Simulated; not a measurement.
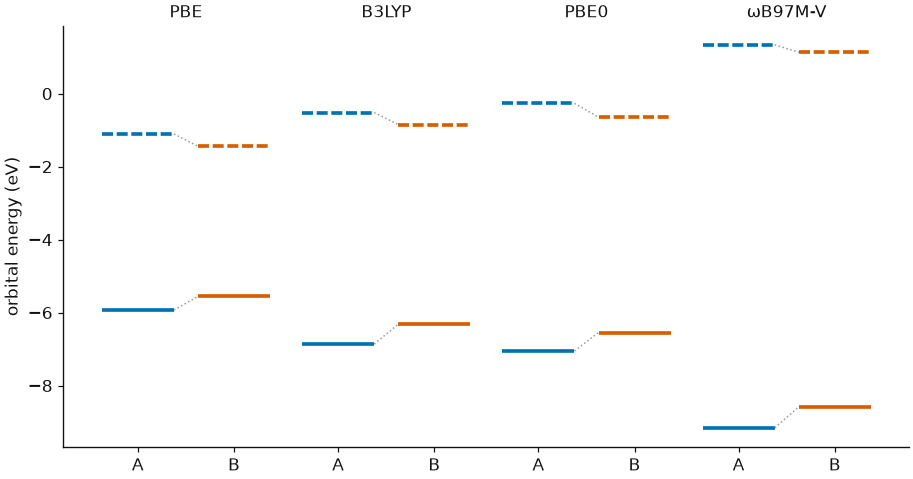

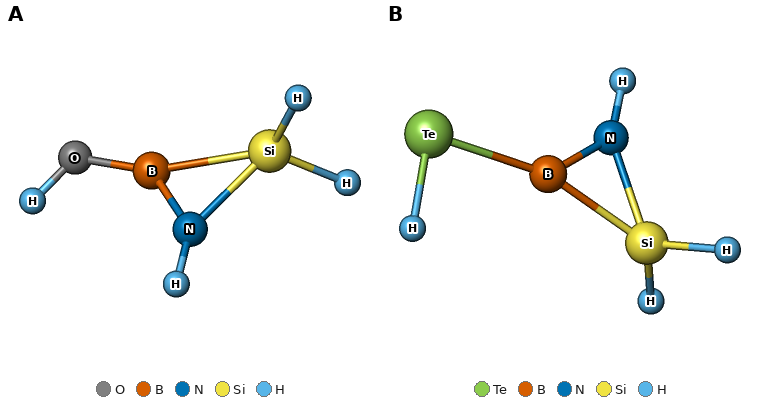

One change: A, BSiNH₄O (SMILES OB1N[SiH2]1), becomes B, BSiNH₄Te (SMILES [TeH]B1N[SiH2]1). OH on B is replaced by TeH. HOMO (solid) and LUMO (dashed) computed in def2-TZVPP at PBE0-D4/def2-TZVP geometries, both minima by their frequencies, gas phase. Empty levels above zero depend strongly on the basis.

> What does the change do to HOMO and LUMO?

PBE: the HOMO rises by 0.37 eV, the LUMO falls by 0.34 eV, and the separation goes from 4.82 to 4.11 eV. B3LYP: the HOMO rises by 0.55 eV, the LUMO falls by 0.33 eV, and the separation goes from 6.34 to 5.47 eV. PBE0: the HOMO rises by 0.51 eV, the LUMO falls by 0.38 eV, and the separation goes from 6.78 to 5.90 eV. ωB97M-V: the HOMO rises by 0.57 eV, the LUMO falls by 0.21 eV, and the separation goes from 10.49 to 9.71 eV.

> Do the functionals agree on the effect?

They agree on the direction for both levels; the HOMO shift lies between 0.37 and 0.57 eV and the LUMO shift between −0.38 and −0.21 eV, while the separations themselves differ by up to 5.7 eV between functionals.

Note: core potentials past krypton; spin-orbit coupling is left out, and with Te it can shift these values.
